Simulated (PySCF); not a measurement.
**Gd(MeCOO)3: how tightly the ligands are held**

Aim: take one ligand of each kind off Gd(MeCOO)3, with both parts rigid, and scan its distance from the metal. It is a constructed species; whether it can be made isn't addressed.

The runs use PySCF 2.14.0; PBE, Gd lcecp-1-SVP with ECP53, O def2-SVP, C def2-SVP, H def2-SVP; scalar-relativistic core potentials, no spin–orbit coupling.

1 further run of the same task is left out (for a known fault of the program). Runs told in other sessions of the task aren't counted.

## 1. The starting structure

22 atoms, charge 0, spin multiplicity 1.

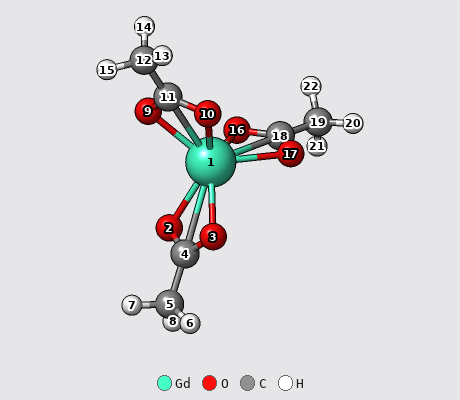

The structure; gadolinium teal, oxygen red, carbon grey, hydrogen white; atoms are numbered from 1 in the order of the file.

Coordinates:

```xyz
22
charge 0, multiplicity 1
Gd    0.00000    0.00000   -0.00483
O     2.07804   -0.19056    1.08199
O     2.08221    0.16516   -1.11110
C     2.72414   -0.01173   -0.01468
C     4.23045    0.00740    0.00230
H     4.64052    0.01000   -1.02264
H     4.56855    0.91768    0.53843
H     4.60880   -0.86087    0.57565
O    -0.87399    1.89492    1.08199
O    -1.18414    1.72066   -1.11110
C    -1.35191    2.36504   -0.01468
C    -2.12163    3.65998    0.00231
H    -2.32892    4.01381   -1.02264
H    -3.07901    3.49764    0.53844
H    -1.55886    4.42177    0.57566
O    -1.20405   -1.70436    1.08199
O    -0.89807   -1.88583   -1.11110
C    -1.37223   -2.35331   -0.01468
C    -2.10882   -3.66738    0.00231
H    -2.31160   -4.02381   -1.02264
H    -1.48954   -4.41532    0.53844
H    -3.04993   -3.56090    0.57566
```

Formal oxidation states: Gd +3. Ligands: MeCOO is acetate. Each metal's 7 4f electrons lie in its core potential, so multiplicities, spins and levels count the valence alone. An earlier session relaxed this geometry at PBE, Gd lcecp-1-SVP with ECP53, O def2-SVP, C def2-SVP, H def2-SVP (singlet, point group C3).

## 2. MeCOO taken off

The ligand (atoms 2, 3, 4, 5, 6, 7, 8) keeps its formal charge and a closed shell where it can; ligand and rest are solved at the complex's geometry, in vacuum, with the settings of the relaxation.

| part | charge | state | energy (Eh) |
| --- | --- | --- | --- |
| complex | 0 | singlet | -720.396292 |
| ligand | -1 | singlet | -228.068847 |
| rest | 1 | singlet | -491.989151 |

It took 6.6 s on 4 threads of Arm Neoverse V2, shared host.

## 3. Rigid scan of MeCOO

Atoms 2, 3, 4, 5, 6, 7, 8 move together along the line from atom 1; the distance is to the donor, the donors' midpoint or the ring centre. Each point starts from the density of the one before.

| distance (Å) | energy from the relaxed point (eV) |
| --- | --- |
| 1.78 | 0.800 |
| 1.88 | 0.315 |
| 1.98 | 0.070 |
| 2.08 | 0.000 |
| 2.18 | 0.055 |
| 2.28 | 0.197 |
| 2.48 | 0.638 |
| 2.78 | 1.451 |
| 3.18 | 2.500 |
| 3.68 | 3.548 |

Wall time 96 s (4 threads of Arm Neoverse V2, shared host).

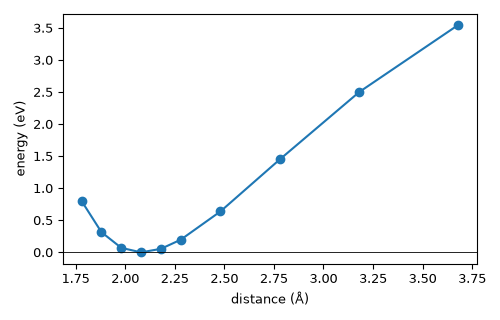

Energy along the rigid scan of MeCOO.

## 4. Summary of results

```
                      quantity       value
              taking off MeCOO     9.21 eV
stiffness of the MeCOO contact  12.5 eV/Å²
```

What this shows: Taking off MeCOO as a fragment of charge -1 costs 9.21 eV, much of it the attraction of the two charges. Near 2.08 Å the MeCOO contact has a stiffness of about 12.5 eV/Å², and the energy stands 3.55 eV higher at 3.68 Å. The free anion is solved without diffuse functions, no counterpoise correction is made, and the parts aren't relaxed; each of these makes the binding look larger. These are double-zeta-type bases without diffuse functions. Spin–orbit coupling is left out. The core potential fixes the 4f count, so no charge can pass from the ligands into that shell.
